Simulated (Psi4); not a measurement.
CH4Si: geometry relaxation (part 1 of 4)

CH4Si, SMILES C[SiH], computed with PBE/def2-SVPD, RKS (Psi4 1.11).

The geometry comes from this level: PBE0-D4/def2-TZVP.

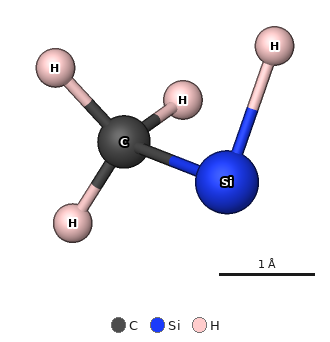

*The starting structure (ball-and-stick view, seen at a tilt).*

### The input (calc.inp)
```
memory 1.6 GB

molecule molecule1 {
  0 1
  C     -0.093500    -0.366000    -0.370300
  Si     0.917300     0.209800     1.122300
  H     -1.156900    -0.410100    -0.102200
  H      0.215000    -1.335600    -0.763000
  H     -0.024000     0.382000    -1.170800
  H      0.142200     1.520000     1.284000
  symmetry c1
}


optimize("pbe/def2-SVPD")
print_variables()
```

Hardware: 1 thread of AMD EPYC (Zen 3), 192 GiB of memory available, shared host.

Launch command:
```bash
psi4 calc.inp calc.out -n 1
```

### What the program printed
```
Psi4 1.11 release

gradient() will perform analytic gradient computation.

   => Loading Basis Set <=

    Name: DEF2-SVPD
    Role: ORBITAL
    Keyword: BASIS

         ---------------------------------------------------------
                                   SCF
                              RKS Reference
                        1 Threads,   1525 MiB Core
         ---------------------------------------------------------

  ==> Geometry <==

    Molecular point group: c1
    Full point group: C1

    Geometry (in Angstrom), charge = 0, multiplicity = 1:

       Center              X                  Y                   Z               Mass
    ------------   -----------------  -----------------  -----------------  -----------------
         C           -0.632287654691    -0.403154013317    -0.965575524867    12.000000000000
         SI           0.378512345309     0.172645986683     0.527024475133    27.976926534650
         H           -1.695687654691    -0.447254013317    -0.697475524867     1.007825032230
         H           -0.323787654691    -1.372754013317    -1.358275524867     1.007825032230
         H           -0.562787654691     0.344845986683    -1.766075524867     1.007825032230
         H           -0.396587654691     1.482845986683     0.688724475133     1.007825032230

  Running in c1 symmetry.

  Rotational constants: A =      3.11498  B =      0.41558  C =      0.39296 [cm^-1]
  Rotational constants: A =  93384.65123  B =  12458.69109  C =  11780.53198 [MHz]
  Nuclear repulsion =   48.603693658180966

  Charge       = 0
  Multiplicity = 1
  Electrons    = 24
  Nalpha       = 12
  Nbeta        = 12

  ==> Algorithm <==

  SCF Algorithm Type is DF.
  DIIS enabled.
  MOM disabled.
  Fractional occupation disabled.
  Guess Type is SAD.
  Energy threshold   = 1.00e-08
  Density threshold  = 1.00e-08
  Integral threshold = 1.00e-12

  ==> Primary Basis <==

  Basis Set: DEF2-SVPD
    Blend: DEF2-SVPD
    Number of shells: 34
    Number of basis functions: 76
    Number of Cartesian functions: 80
    Spherical Harmonics?: true
    Max angular momentum: 2

  ==> DFT Potential <==

   => LibXC <=

    Version 7.1.2

   => Composite Functional: PBE <=

    PBE GGA Exchange-Correlation Functional

    Deriv               =              1
    GGA                 =           TRUE
    Meta                =          FALSE

    Exchange Hybrid     =          FALSE
    MP2 Hybrid          =          FALSE

   => Exchange Functionals <=

    1.0000     XC_GGA_X_PBE

   => Correlation Functionals <=

    1.0000     XC_GGA_C_PBE

   => LibXC Density Thresholds  <==

    XC_GGA_C_PBE:  1.00E-12
    XC_GGA_X_PBE:  1.00E-15

   => Molecular Quadrature <=

    Radial Scheme          =       TREUTLER
    Pruning Scheme         =           NONE
    Nuclear Scheme         =       TREUTLER

    Blocking Scheme        =         OCTREE
    BS radius alpha        =              1
    Pruning alpha          =              1
    Radial Points          =             75
    Spherical Points       =            302
    Total Points           =         131153
    Total Blocks           =           1050
    Max Points             =            255
    Max Functions          =             76
    Weights Tolerance      =       1.00E-15

   => Loading Basis Set <=

    Name: (DEF2-SVPD AUX)
    Role: JKFIT
    Keyword: DF_BASIS_SCF

  ==> Integral Setup <==

  DFHelper Memory: AOs need 0.014 GiB; user supplied 0.845 GiB.
  SCF_SUBTYPE=INCORE selected. In-core MEM_DF algorithm will be used.
  Using in-core AOs.

  ==> MemDFJK: Density-Fitted J/K Matrices <==

    J tasked:                   Yes
    K tasked:                    No
    wK tasked:                   No
    Memory [MiB]:               865
    Algorithm:                 Core
    Schwarz Cutoff:           1E-12
    Mask sparsity (%):       0.0346
    Fitting Condition:        1E-10

   => Auxiliary Basis Set <=

  Basis Set: (DEF2-SVPD AUX)
    Blend: DEF2-UNIVERSAL-JKFIT
    Number of shells: 87
    Number of basis functions: 275
    Number of Cartesian functions: 324
    Spherical Harmonics?: true
    Max angular momentum: 4

  Cached 100.0% of DFT collocation blocks in 0.272 [GiB].

  Minimum eigenvalue in the overlap matrix is 6.2442913061E-04.
  Reciprocal condition number of the overlap matrix is 7.9868965583E-05.
    Using symmetric orthogonalization.

  ==> Pre-Iterations <==

  SCF Guess: Superposition of Atomic Densities via on-the-fly atomic UHF (no occupation information).

   -------------------------
    Irrep   Nso     Nmo
   -------------------------
     A         76      76
   -------------------------
    Total      76      76
   -------------------------

  ==> Iterations <==

                           Total Energy        Delta E     RMS |[F,P]|

   @DF-RKS iter SAD:  -329.15732904075116   -3.29157e+02   0.00000e+00
   @DF-RKS iter   1:  -329.27688693690993   -1.19558e-01   1.01924e-02 ADIIS/DIIS
   @DF-RKS iter   2:  -328.60992340578173    6.66964e-01   1.52346e-02 ADIIS/DIIS
   @DF-RKS iter   3:  -329.59103128448720   -9.81108e-01   1.43284e-03 ADIIS/DIIS
   @DF-RKS iter   4:  -329.60121856092985   -1.01873e-02   6.40250e-04 ADIIS/DIIS
   @DF-RKS iter   5:  -329.60371571366932   -2.49715e-03   9.57417e-05 DIIS
   @DF-RKS iter   6:  -329.60375567769540   -3.99640e-05   2.04544e-05 DIIS
   @DF-RKS iter   7:  -329.60375751887926   -1.84118e-06   2.74172e-06 DIIS
   @DF-RKS iter   8:  -329.60375754438866   -2.55094e-08   1.28571e-06 DIIS
   @DF-RKS iter   9:  -329.60375755598136   -1.15927e-08   3.92187e-07 DIIS
   @DF-RKS iter  10:  -329.60375755711527   -1.13391e-09   6.89839e-08 DIIS
   @DF-RKS iter  11:  -329.60375755714398   -2.87059e-11   1.63340e-08 DIIS
   @DF-RKS iter  12:  -329.60375755714517   -1.19371e-12   3.23210e-09 DIIS
  Energy and wave function converged.

  ==> Post-Iterations <==

   Electrons on quadrature grid:
      Ntotal   =   24.0000229651 ; deviation = 2.297e-05

    Orbital Energies [Eh]
    ---------------------

    Doubly Occupied:

       1A    -65.414441     2A     -9.889206     3A     -5.063415
       4A     -3.485775     5A     -3.475686     6A     -3.472257
       7A     -0.632688     8A     -0.427754     9A     -0.368348
      10A     -0.366842    11A     -0.276415    12A     -0.193090

    Virtual:

      13A     -0.125622    14A     -0.008780    15A      0.030407
      16A      0.038237    17A      0.062023    18A      0.074504
      19A      0.086284    20A      0.100423    21A      0.111202
      22A      0.121620    23A      0.143849    24A      0.156458
      25A      0.174667    26A      0.176047    27A      0.209343
      28A      0.231771    29A      0.239757    30A      0.281364
      31A      0.282367    32A      0.300560    33A      0.320286
      34A      0.321125    35A      0.340181    36A      0.348669
      37A      0.362633    38A      0.371727    39A      0.381513
      40A      0.397424    41A      0.403015    42A      0.439191
      43A      0.460559    44A      0.524366    45A      0.584761
      46A      0.585871    47A      0.617589    48A      0.684077
      49A      0.699201    50A      0.713713    51A      0.746851
      52A      0.834610    53A      0.835403    54A      0.862230
      55A      0.907820    56A      0.959851    57A      0.980387
      58A      1.022763    59A      1.072906    60A      1.491539
      61A      1.496999    62A      1.597924    63A      1.655708
      64A      1.701413    65A      1.788396    66A      1.788818
      67A      1.887299    68A      1.921619    69A      1.968271
      70A      2.068946    71A      2.232602    72A      2.416680
      73A      2.429092    74A      2.684317    75A      2.969691
      76A      2.971031

    Final Occupation by Irrep:
              A
    DOCC [    12 ]
    NA   [    12 ]
    NB   [    12 ]

  @DF-RKS Final Energy:  -329.60375755714517

   => Energetics <=

    Nuclear Repulsion Energy =             48.6036936581809655
    One-Electron Energy =                -550.7359559849065818
    Two-Electron Energy =                 200.0439704564618637
    DFT Exchange-Correlation Energy =     -27.5154656868814698
    Empirical Dispersion Energy =           0.0000000000000000
    VV10 Nonlocal Energy =                  0.0000000000000000
    Total Energy =                       -329.6037575571451725

Computation Completed

Properties will be evaluated at   0.000000,   0.000000,   0.000000 [a0]

Properties computed using the SCF density matrix

 Multipole Moments:

 ------------------------------------------------------------------------------------
     Multipole            Electronic (a.u.)      Nuclear  (a.u.)        Total (a.u.)
 ------------------------------------------------------------------------------------

 L = 1.  Multiply by 2.5417464519 to convert [e a0] to [Debye]
 Dipole X            :          2.4801465           -2.7843295           -0.3041830
 Dipole Y            :         -0.0715078            0.0109674           -0.0605404
 Dipole Z            :          2.5603257           -2.9256978           -0.3653720
 Magnitude           :                                                    0.4792590

 ------------------------------------------------------------------------------------

	total time  =          7 seconds =       0.12 minutes

         ------------------------------------------------------------
                                   SCF GRAD
         ------------------------------------------------------------

  ==> Geometry <==

    Molecular point group: c1
    Full point group: C1

    Geometry (in Angstrom), charge = 0, multiplicity = 1:

       Center              X                  Y                   Z               Mass
    ------------   -----------------  -----------------  -----------------  -----------------
         C           -0.632287654691    -0.403154013317    -0.965575524867    12.000000000000
         SI           0.378512345309     0.172645986683     0.527024475133    27.976926534650
         H           -1.695687654691    -0.447254013317    -0.697475524867     1.007825032230
         H           -0.323787654691    -1.372754013317    -1.358275524867     1.007825032230
         H           -0.562787654691     0.344845986683    -1.766075524867     1.007825032230
         H           -0.396587654691     1.482845986683     0.688724475133     1.007825032230

  Nuclear repulsion =   48.603693658180966

  ==> Basis Set <==

  Basis Set: DEF2-SVPD
    Blend: DEF2-SVPD
    Number of shells: 34
    Number of basis functions: 76
    Number of Cartesian functions: 80
    Spherical Harmonics?: true
    Max angular momentum: 2

  ==> DFJKGrad: Density-Fitted SCF Gradients <==

    Gradient:                    1
    J tasked:                  Yes
    K tasked:                   No
    wK tasked:                  No
    Integrals threads:           1
    Memory [MiB]:             1144
    Schwarz Cutoff:          1E-12
    Fitting Condition:       1E-10

   => Auxiliary Basis Set <=

  Basis Set: (DEF2-SVPD AUX)
    Blend: DEF2-UNIVERSAL-JKFIT
    Number of shells: 87
    Number of basis functions: 275
    Number of Cartesian functions: 324
    Spherical Harmonics?: true
    Max angular momentum: 4

   => Molecular Quadrature <=

    Radial Scheme          =       TREUTLER
    Pruning Scheme         =           NONE
    Nuclear Scheme         =       TREUTLER

    Blocking Scheme        =         OCTREE
    BS radius alpha        =              1
    Pruning alpha          =              1
    Radial Points          =             75
    Spherical Points       =            302
    Total Points           =         131153
    Total Blocks           =           1050
    Max Points             =            255
    Max Functions          =             76
    Weights Tolerance      =       1.00E-15

  -Total Gradient:
     Atom            X                  Y                   Z
    ------   -----------------  -----------------  -----------------
       1       -0.003327175135     0.000086640092    -0.003448115226
       2       -0.007082171158     0.002499149745    -0.005586129992
       3        0.009731063116     0.000040694110    -0.001688398686
       4       -0.002467859820     0.008928866670     0.004011210297
       5        0.000185715540    -0.006616009839     0.007269881096
       6        0.002966773450    -0.004938357566    -0.000550880286

	total time  =          1 seconds =       0.02 minutes

    			-----------------------------------------

    			 OPTKING 3.0: for geometry optimizations

    			        with contributions from

    			-----------------------------------------

	                            ===> Fragment 1 <==

	 Z (Atomic Numbers)          Masses                          Geom
	       6.000000            12.000000         -1.19485050 -0.76185067 -1.82467330
	      14.000000            27.976927          0.71528467  0.32625363  0.99593192
	       1.000000             1.007825         -3.20438526 -0.84518759 -1.31803772
	       1.000000             1.007825         -0.61186999 -2.59412912 -2.56676874
	       1.000000             1.007825         -1.06351453  0.65166447 -3.33739906
	       1.000000             1.007825         -0.74944205  2.80217280  1.30150063

	 - Coordinate -           - BOHR/RAD -       - ANG/DEG -
	 R(1,2)           =         3.576087           1.892384
	 R(1,3)           =         2.074091           1.097562
	 R(1,4)           =         2.061023           1.090646
	 R(1,5)           =         2.074515           1.097786
	 R(2,6)           =         2.892918           1.530866
	 B(1,2,6)         =         1.644144          94.202488
	 B(2,1,3)         =         1.914607         109.698879
	 B(2,1,4)         =         1.986037         113.791564
	 B(2,1,5)         =         1.911348         109.512170
	 B(3,1,4)         =         1.903169         109.043562
	 B(3,1,5)         =         1.840904         105.476057
	 B(4,1,5)         =         1.902110         108.982897
	 D(3,1,2,6)       =        -1.000816         -57.342506
	 D(4,1,2,6)       =        -3.138018        -179.795208
	 D(5,1,2,6)       =         1.011774          57.970396

	        --- Internal Coordinate Step in ANG or DEG, aJ/ANG or AJ/DEG ---
	-------------------------------------------------------------------------------
	           Coordinate      Previous         Force          Change          New
	           ----------      --------        ------          ------        ------
	               R(1,2)       1.89238        0.06414        0.02045       1.91283
	               R(1,3)       1.09756        0.08108        0.01528       1.11284
	               R(1,4)       1.09065        0.08304        0.01529       1.10594
	               R(1,5)       1.09779        0.08071        0.01522       1.11300
	               R(2,6)       1.53087        0.04767        0.01948       1.55035
	             B(1,2,6)      94.20249       -0.00002       -0.07123      94.13126
	             B(2,1,3)     109.69888        0.00004        0.14651     109.84539
	             B(2,1,4)     113.79156        0.00006        0.32013     114.11170
	             B(2,1,5)     109.51217        0.00004        0.13657     109.64874
	             B(3,1,4)     109.04356       -0.00003       -0.07167     108.97190
	             B(3,1,5)     105.47606       -0.00009       -0.53401     104.94205
	             B(4,1,5)     108.98290       -0.00003       -0.06900     108.91389
	           D(3,1,2,6)     -57.34251        0.00003        0.14130     -57.20121
	           D(4,1,2,6)    -179.79521       -0.00000       -0.10351    -179.89872
	           D(5,1,2,6)      57.97040       -0.00003       -0.34126      57.62914
	-------------------------------------------------------------------------------

	                                 ==> Convergence Check <==

	Measures of convergence in internal coordinates in au.

	Criteria marked as inactive (o), active & met (*), and active & unmet ( ).

	----------------------------------------------------------------------------------------------~
	   Step    Total Energy     Delta E     Max Force     RMS Force      Max Disp      RMS Disp   ~
	----------------------------------------------------------------------------------------------~
	  Convergence Criteria     1.00e-06 *    3.00e-04 *             o    1.20e-03 *             o~
	----------------------------------------------------------------------------------------------~
	     1    -329.60375756   -3.30e+02      1.01e-02      5.11e-03 o    3.86e-02      1.92e-02 o  ~
	----------------------------------------------------------------------------------------------

Next Geometry in Ang
	Fragment 1 (Ang)

	    C  -0.6305762181  -0.4082880687  -0.9672870875
	   Si   0.3900045427   0.1745934833   0.5418808691
	    H  -1.7099736725  -0.4505644825  -0.6998506964
	    H  -0.3211158080  -1.3908302699  -1.3697150935
	    H  -0.5654921295   0.3506687060  -1.7787832960
	    H  -0.3954726426   1.5015965518   0.7021021551

    Structure for next step:
    Molecular point group: c1
    Full point group: C1

    Geometry (in Angstrom), charge = 0, multiplicity = 1:

    C           -0.638046336107    -0.408199171674    -0.975963869805
    SI           0.382534424627     0.174682380347     0.533204086848
    H           -1.717443790527    -0.450475585412    -0.708527478724
    H           -0.328585926075    -1.390741372826    -1.378391875829
    H           -0.572962247580     0.350757603064    -1.787460078305
    H           -0.402942760677     1.501685448848     0.693425372843

gradient() will perform analytic gradient computation.

  ==> Geometry <==

    Molecular point group: c1
    Full point group: C1

    Geometry (in Angstrom), charge = 0, multiplicity = 1:

       Center              X                  Y                   Z               Mass
    ------------   -----------------  -----------------  -----------------  -----------------
         C           -0.638046336107    -0.408199171674    -0.975963869805    12.000000000000
         SI           0.382534424627     0.174682380347     0.533204086848    27.976926534650
         H           -1.717443790527    -0.450475585412    -0.708527478724     1.007825032230
         H           -0.328585926075    -1.390741372826    -1.378391875829     1.007825032230
         H           -0.572962247580     0.350757603064    -1.787460078305     1.007825032230
         H           -0.402942760677     1.501685448848     0.693425372843     1.007825032230

  Running in c1 symmetry.
```
